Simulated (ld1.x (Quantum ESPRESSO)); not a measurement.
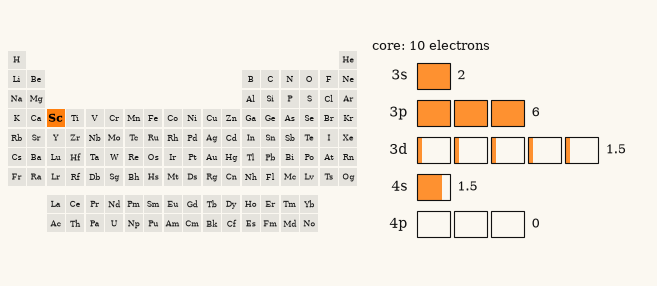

Left, the place of scandium in the periodic table; right, the valence shells of the reference configuration: a box for each of the 2l + 1 orbitals, shaded by the share of the shell that is filled, with the electron count at the right.

# Pseudopotential generation for Sc (part 1 of 2)

- system: scandium (Sc, Z = 21), core [Ne], reference valence 3s2 3p6 3d1.5 4s1.5 4p0, valence charge 11.
- method: TM potential, PW91, scalar-relativistic, made with ld1.x (Quantum ESPRESSO) 7.5

### The input
```
 &input
   title='Sc', zed=21., rel=1, dft='PW91', iswitch=3,
   config='[Ar] 3d1.5 4s1.5 4p0',
   nld=3, rlderiv=2.40, eminld=-6.0, emaxld=5.0, deld=0.02
 /
 &inputp
   pseudotype=2, tm=.true., lloc=2,
   nlcc=.true., new_core_ps=.true.,
   file_pseudopw='Sc.UPF', file_wfcaegen='ae.wfc', file_wfcncgen='nc.wfc', file_beta='beta', file_chi='chi'
 /
3
3S  1  0   2.00   0.00  0.95  0.95  0.0
3P  2  1   6.00   0.00  1.85  1.85  0.0
3D  3  2   1.50   0.00  2.20  2.20  0.0
 &test
   configts(1)='3s2 3p6 3d1.5 4s1.5 4p0'
 /
```

### Input of the test run
```
 &input
   title='Sc', zed=21., rel=1, dft='PW91', iswitch=2,
   config='[Ar] 3d1.5 4s1.5 4p0'
 /
 &test
   file_pseudo='Sc.UPF', nconf=8,
   configts(1)='3s2 3p6 3d1.5 4s1.5 4p0',
   configts(2)='3s2 3p6 3d1 4s2 4p0',
   configts(3)='3s2 3p6 3d1 4s1 4p0',
   configts(4)='3s2 3p6 3d1 4s0 4p0',
   configts(5)='3s2 3p6 3d0 4s2 4p1',
   configts(6)='3s2 3p6 3d2 4s0 4p0',
   configts(7)='3s2 3p5 3d1 4s2 4p0',
   configts(8)='3s2 3p6 3d1 4s1.5 4p0'
 /
```

Hardware: 1 CPU thread, shared host.

Launched with:
```bash
ld1.x < Sc.in > Sc.out
```

### The program's output
```
     Program LD1 v.7.5
     --------------------------- All-electron run ----------------------------

     Sc
     scalar relativistic calculation

     atomic number is 21.00
     dft =PW91   lsd =0 sic =0 latt =0  beta=0.20 tr2=1.0E-14
     Exchange-correlation= PW91
                           (   1   4   2   2   0   0   0)
     mesh =1173 r(mesh) = 100.03074 a.u. xmin = -7.00 dx = 0.01250
     1 Ry =  13.60569312 eV, c = 137.03599908

     n l     nl                  e(Ry)          e(Ha)          e(eV)
     1 0     1S 1( 2.00)      -323.1670      -161.5835     -4396.9111
     2 0     2S 1( 2.00)       -34.7265       -17.3633      -472.4781
     2 1     2P 1( 6.00)       -28.4135       -14.2067      -386.5848
     3 0     3S 1( 2.00)        -3.9194        -1.9597       -53.3260
     3 1     3P 1( 6.00)        -2.3544        -1.1772       -32.0338
     3 2     3D 1( 1.50)        -0.1567        -0.0783        -2.1314
     4 0     4S 1( 1.50)        -0.2818        -0.1409        -3.8336
     4 1     4P 1( 0.00)        -0.0964        -0.0482        -1.3113

     final scf error:  2.8E-15 reached in  29 iterations

     Etot =   -1528.550023 Ry,    -764.275012 Ha,  -20796.982539 eV

     Ekin =    1540.103361 Ry,     770.051681 Ha,   20954.173714 eV
     Encl =   -3633.003108 Ry,   -1816.501554 Ha,  -49429.525402 eV
     Eh   =     642.729428 Ry,     321.364714 Ha,    8744.779360 eV
     Exc  =     -78.379705 Ry,     -39.189852 Ha,   -1066.410210 eV

     normalization and overlap integrals

     s(1S/1S) =  1.000000  <r> =   0.0730  <r2> =    0.0072  r(max) =   0.0476
     s(2S/2S) =  1.000000  <r> =   0.3435  <r2> =    0.1397  r(max) =   0.2845
     s(2P/2P) =  1.000000  <r> =   0.3076  <r2> =    0.1169  r(max) =   0.2329
     s(3S/3S) =  1.000000  <r> =   1.0789  <r2> =    1.3444  r(max) =   0.9328
     s(3P/3P) =  1.000000  <r> =   1.1766  <r2> =    1.6358  r(max) =   0.9685
     s(3D/3D) =  1.000000  <r> =   2.0929  <r2> =    6.2810  r(max) =   1.1252
     s(4S/4S) =  1.000000  <r> =   3.8458  <r2> =   17.0921  r(max) =   3.1755
     s(4P/4P) =  1.000000  <r> =   5.4075  <r2> =   34.3768  r(max) =   4.2333

     ------------------------ End of All-electron run ------------------------

     --------------------- Generating NC pseudopotential ---------------------

      Generating local pot.: lloc=2, matching radius rcloc =   2.2000

      Computing core charge for nlcc:

       r > 0.56 : true rho core
      Core charge pseudized with two Bessel functions
      Integrated core pseudo-charge :   7.57

      Wfc   3S  rcut= 0.956  Using Troullier-Martins method

      Wfc   3P  rcut= 1.832  Using Troullier-Martins method

     ------------------- End of pseudopotential generation -------------------

     --------------------------- All-electron run ----------------------------

     Sc
     scalar relativistic calculation

     atomic number is 21.00
     dft =PW91   lsd =0 sic =0 latt =0  beta=0.20 tr2=1.0E-14
     Exchange-correlation= PW91
                           (   1   4   2   2   0   0   0)
     mesh =1173 r(mesh) = 100.03074 a.u. xmin = -7.00 dx = 0.01250
     1 Ry =  13.60569312 eV, c = 137.03599908

     n l     nl                  e(Ry)          e(Ha)          e(eV)
     1 0     1S 1( 2.00)      -323.1670      -161.5835     -4396.9111
     2 0     2S 1( 2.00)       -34.7265       -17.3633      -472.4781
     2 1     2P 1( 6.00)       -28.4135       -14.2067      -386.5848
     3 0     3S 1( 2.00)        -3.9194        -1.9597       -53.3260
     3 1     3P 1( 6.00)        -2.3544        -1.1772       -32.0338
     3 2     3D 1( 1.50)        -0.1567        -0.0783        -2.1314
     4 0     4S 1( 1.50)        -0.2818        -0.1409        -3.8336
     4 1     4P 1( 0.00)        -0.0964        -0.0482        -1.3113

     final scf error:  2.8E-15 reached in  29 iterations

     Etot =   -1528.550023 Ry,    -764.275012 Ha,  -20796.982539 eV

     Ekin =    1540.103361 Ry,     770.051681 Ha,   20954.173714 eV
     Encl =   -3633.003108 Ry,   -1816.501554 Ha,  -49429.525402 eV
     Eh   =     642.729428 Ry,     321.364714 Ha,    8744.779360 eV
     Exc  =     -78.379705 Ry,     -39.189852 Ha,   -1066.410210 eV

     normalization and overlap integrals

     s(1S/1S) =  1.000000  <r> =   0.0730  <r2> =    0.0072  r(max) =   0.0476
     s(2S/2S) =  1.000000  <r> =   0.3435  <r2> =    0.1397  r(max) =   0.2845
     s(2P/2P) =  1.000000  <r> =   0.3076  <r2> =    0.1169  r(max) =   0.2329
     s(3S/3S) =  1.000000  <r> =   1.0789  <r2> =    1.3444  r(max) =   0.9328
     s(3P/3P) =  1.000000  <r> =   1.1766  <r2> =    1.6358  r(max) =   0.9685
     s(3D/3D) =  1.000000  <r> =   2.0929  <r2> =    6.2810  r(max) =   1.1252
     s(4S/4S) =  1.000000  <r> =   3.8458  <r2> =   17.0921  r(max) =   3.1755
     s(4P/4P) =  1.000000  <r> =   5.4075  <r2> =   34.3768  r(max) =   4.2333

     ------------------------ End of All-electron run ------------------------

     Computing logarithmic derivative in   2.39707
     Computing logarithmic derivative in   2.39707
     Computing the partial wave expansion
     R is outside the sphere for l=    0 j= 0.00
     R is outside the sphere for l=    1 j= 0.00
       no projector for channel:   2

     ---------------------- Testing the pseudopotential ----------------------

     Sc
     scalar relativistic calculation

     atomic number is 21.00   valence charge is 11.00
     dft =PW91   lsd =0 sic =0 latt =0  beta=0.20 tr2=1.0E-14
     mesh =1173 r(mesh) = 100.03074 xmin = -7.00 dx = 0.01250

     n l     nl             e AE (Ry)        e PS (Ry)    De AE-PS (Ry)
     1 0     3S   1( 2.00)       -3.91939       -3.91946        0.00008
     2 1     3P   1( 6.00)       -2.35444       -2.35444        0.00000
     3 2     3D   1( 1.50)       -0.15665       -0.15665        0.00000
     2 0     4S   1( 1.50)       -0.28176       -0.27371       -0.00805  !
     3 1     4P   1( 0.00)       -0.09638       -0.09137       -0.00500  !

     eps = 7.1E-15  iter = 20

     Etot =   -1528.550023 Ry,    -764.275012 Ha,  -20796.982539 eV
     Etotps =  -115.354607 Ry,     -57.677304 Ha,   -1569.479384 eV

     Ekin =      35.874216 Ry,      17.937108 Ha,     488.093567 eV
     Encl =    -207.410792 Ry,    -103.705396 Ha,   -2821.967582 eV
     Ehrt =      73.693413 Ry,      36.846707 Ha,    1002.649965 eV
     Ecxc =     -35.662135 Ry,     -17.831067 Ha,    -485.208060 eV
     (Ecc =     -22.196280 Ry,     -11.098140 Ha,    -301.995776 eV)
     Epseu=      18.150691 Ry,       9.075345 Ha,     246.952726 eV

     ---------------------- End of pseudopotential test ----------------------
```

### Output of the test run (extracts)
```
     ---------------------- Testing the pseudopotential ----------------------

     Sc
     scalar relativistic calculation

     atomic number is 21.00   valence charge is 11.00
     dft =PW91   lsd =0 sic =0 latt =0  beta=0.20 tr2=1.0E-14
     mesh =1173 r(mesh) = 100.03074 xmin = -7.00 dx = 0.01250

     n l     nl             e AE (Ry)        e PS (Ry)    De AE-PS (Ry)
     1 0     3S   1( 2.00)       -3.91939       -3.91946        0.00008
     2 1     3P   1( 6.00)       -2.35444       -2.35444        0.00000
     3 2     3D   1( 1.50)       -0.15665       -0.15665        0.00000
     2 0     4S   1( 1.50)       -0.28176       -0.27371       -0.00805  !
     3 1     4P   1( 0.00)       -0.09638       -0.09137       -0.00500  !

     eps = 7.7E-15  iter = 21

     Etot =   -1528.550023 Ry,    -764.275012 Ha,  -20796.982540 eV
     Etotps =  -115.354608 Ry,     -57.677304 Ha,   -1569.479392 eV

     Ekin =      35.874215 Ry,      17.937108 Ha,     488.093561 eV
     Encl =    -207.410792 Ry,    -103.705396 Ha,   -2821.967588 eV
     Ehrt =      73.693414 Ry,      36.846707 Ha,    1002.649970 eV
     Ecxc =     -35.662135 Ry,     -17.831067 Ha,    -485.208061 eV
     (Ecc =     -22.196280 Ry,     -11.098140 Ha,    -301.995776 eV)
     Epseu=      18.150691 Ry,       9.075345 Ha,     246.952726 eV

     ---------------------- End of pseudopotential test ----------------------

     ---------------------- Testing the pseudopotential ----------------------

     Sc
     scalar relativistic calculation

     atomic number is 21.00   valence charge is 11.00
     dft =PW91   lsd =0 sic =0 latt =0  beta=0.20 tr2=1.0E-14
     mesh =1173 r(mesh) = 100.03074 xmin = -7.00 dx = 0.01250

     n l     nl             e AE (Ry)        e PS (Ry)    De AE-PS (Ry)
     1 0     3S   1( 2.00)       -4.04631       -4.04210       -0.00421
     2 1     3P   1( 6.00)       -2.47465       -2.47136       -0.00329
     3 2     3D   1( 1.00)       -0.24189       -0.23875       -0.00314
     2 0     4S   1( 2.00)       -0.31006       -0.29906       -0.01100  !
     3 1     4P   1( 0.00)       -0.11026       -0.10204       -0.00822  !

     eps = 4.4E-15  iter = 14

     Etot =   -1528.599278 Ry,    -764.299639 Ha,  -20797.652690 eV
     Etotps =  -115.399801 Ry,     -57.699901 Ha,   -1570.094284 eV
     dEtot_ae =      -0.049255 Ry
     dEtot_ps =      -0.045194 Ry,   Delta E=      -0.004061 Ry

     Ekin =      34.902308 Ry,      17.451154 Ha,     474.870089 eV
     Encl =    -205.827733 Ry,    -102.913866 Ha,   -2800.428968 eV
     Ehrt =      72.540420 Ry,      36.270210 Ha,     986.962689 eV
     Ecxc =     -35.539604 Ry,     -17.769802 Ha,    -483.540944 eV
     (Ecc =     -22.196280 Ry,     -11.098140 Ha,    -301.995776 eV)
     Epseu=      18.524808 Ry,       9.262404 Ha,     252.042850 eV

     ---------------------- End of pseudopotential test ----------------------

     ---------------------- Testing the pseudopotential ----------------------

     Sc
     scalar relativistic calculation

     atomic number is 21.00   valence charge is 11.00
     dft =PW91   lsd =0 sic =0 latt =0  beta=0.20 tr2=1.0E-14
     mesh =1173 r(mesh) = 100.03074 xmin = -7.00 dx = 0.01250

     n l     nl             e AE (Ry)        e PS (Ry)    De AE-PS (Ry)
     1 0     3S   1( 2.00)       -4.56212       -4.56318        0.00107
     2 1     3P   1( 6.00)       -2.99023       -2.99158        0.00135
     3 2     3D   1( 1.00)       -0.73776       -0.73993        0.00217
     2 0     4S   1( 1.00)       -0.71745       -0.72399        0.00654  !
     3 1     4P   1( 0.00)       -0.46708       -0.47374        0.00665  !

     eps = 7.3E-15  iter = 14

     Etot =   -1528.089476 Ry,    -764.044738 Ha,  -20790.716473 eV
     Etotps =  -114.893809 Ry,     -57.446904 Ha,   -1563.209905 eV
     dEtot_ae =       0.460547 Ry
     dEtot_ps =       0.460799 Ry,   Delta E=      -0.000251 Ry

     Ekin =      34.894895 Ry,      17.447448 Ha,     474.769235 eV
     Encl =    -200.147189 Ry,    -100.073594 Ha,   -2723.141229 eV
     Ehrt =      67.184502 Ry,      33.592251 Ha,     914.091713 eV
     Ecxc =     -35.154859 Ry,     -17.577429 Ha,    -478.306221 eV
     (Ecc =     -22.196280 Ry,     -11.098140 Ha,    -301.995776 eV)
     Epseu=      18.328842 Ry,       9.164421 Ha,     249.376598 eV

     ---------------------- End of pseudopotential test ----------------------

     ---------------------- Testing the pseudopotential ----------------------

     Sc
     scalar relativistic calculation

     atomic number is 21.00   valence charge is 11.00
     dft =PW91   lsd =0 sic =0 latt =0  beta=0.20 tr2=1.0E-14
     mesh =1173 r(mesh) = 100.03074 xmin = -7.00 dx = 0.01250

     n l     nl             e AE (Ry)        e PS (Ry)    De AE-PS (Ry)
     1 0     3S   1( 2.00)       -5.17911       -5.18720        0.00809  !
     2 1     3P   1( 6.00)       -3.60450       -3.61268        0.00817  !
     3 2     3D   1( 1.00)       -1.32382       -1.33155        0.00773  !
     2 0     4S   1( 0.00)       -1.18353       -1.20236        0.01884  !
     3 1     4P   1( 0.00)       -0.88320       -0.90444        0.02124  !

     eps = 9.5E-17  iter = 12

     Etot =   -1527.149824 Ry,    -763.574912 Ha,  -20777.931857 eV
     Etotps =  -113.934063 Ry,     -56.967032 Ha,   -1550.151901 eV
     dEtot_ae =       1.400199 Ry
     dEtot_ps =       1.420544 Ry,   Delta E=      -0.020345 Ry

     Ekin =      34.727416 Ry,      17.363708 Ha,     472.490565 eV
     Encl =    -193.273100 Ry,     -96.636550 Ha,   -2629.614487 eV
     Ehrt =      61.329621 Ry,      30.664810 Ha,     834.432001 eV
     Ecxc =     -34.714492 Ry,     -17.357246 Ha,    -472.314722 eV
     (Ecc =     -22.196280 Ry,     -11.098140 Ha,    -301.995776 eV)
     Epseu=      17.996492 Ry,       8.998246 Ha,     244.854742 eV

     ---------------------- End of pseudopotential test ----------------------

     ---------------------- Testing the pseudopotential ----------------------

     Sc
     scalar relativistic calculation

     atomic number is 21.00   valence charge is 11.00
     dft =PW91   lsd =0 sic =0 latt =0  beta=0.20 tr2=1.0E-14
     mesh =1173 r(mesh) = 100.03074 xmin = -7.00 dx = 0.01250

     n l     nl             e AE (Ry)        e PS (Ry)    De AE-PS (Ry)
     1 0     3S   1( 2.00)       -4.49699       -4.47173       -0.02527  !
     2 1     3P   1( 6.00)       -2.90479       -2.88389       -0.02090  !
     3 2     3D   1( 0.00)       -0.58673       -0.56494       -0.02179  !
     2 0     4S   1( 2.00)       -0.43284       -0.41994       -0.01290  !
     3 1     4P   1( 1.00)       -0.18686       -0.16899       -0.01787  !

     eps = 7.2E-15  iter = 17

     Etot =   -1528.341725 Ry,    -764.170862 Ha,  -20794.148494 eV
     Etotps =  -115.139316 Ry,     -57.569658 Ha,   -1566.550201 eV
     dEtot_ae =       0.208298 Ry
     dEtot_ps =       0.215292 Ry,   Delta E=      -0.006993 Ry

     Ekin =      32.238696 Ry,      16.119348 Ha,     438.629798 eV
     Encl =    -200.261566 Ry,    -100.130783 Ha,   -2724.697405 eV
     Ehrt =      68.590677 Ry,      34.295339 Ha,     933.223705 eV
     Ecxc =     -35.117102 Ry,     -17.558551 Ha,    -477.792518 eV
     (Ecc =     -22.196280 Ry,     -11.098140 Ha,    -301.995776 eV)
     Epseu=      19.409979 Ry,       9.704990 Ha,     264.086220 eV

     ---------------------- End of pseudopotential test ----------------------
```

(Continued in part 2.) Outcome of the run: generated.

The run behind this took 1.9 s on one thread (processor not recorded).
